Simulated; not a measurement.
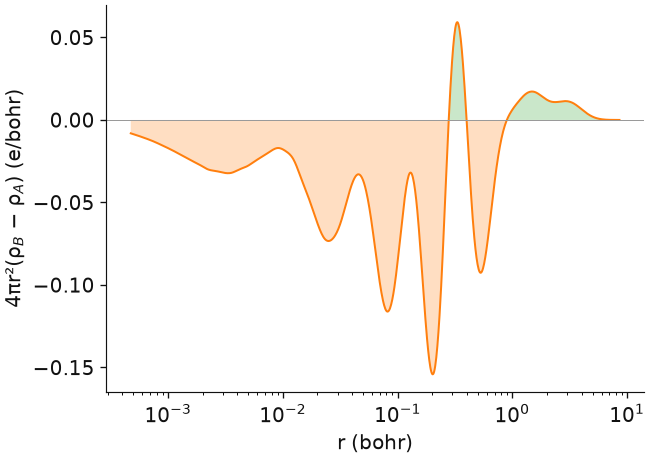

The seaborgium ion Sg²⁺ in [Rn] 5f14 6d3 7s1 (high spin) was computed by two methods: Slater X-alpha with alpha = 0.647; Slater X-alpha with alpha = 0.667. Both runs are scalar-relativistic, spin-polarised and spherical. Computed with the in-house radial solver.

The plot shows the radial density of run B less that of run A; on the logarithmic r axis, areas aren't charges.

A is Slater X-alpha with alpha = 0.667 and B is Slater X-alpha with alpha = 0.647.

**How do the two densities differ?**

B holds 0.045 electrons more than A where the difference is positive (most at r = 0.33 bohr) and as many fewer where it is negative (most at r = 0.20 bohr), out of 104 electrons.

Cost: of two timed runs behind this, the shorter took 0.45 s of wall time and the longer 0.55 s, on one thread (processor not recorded).
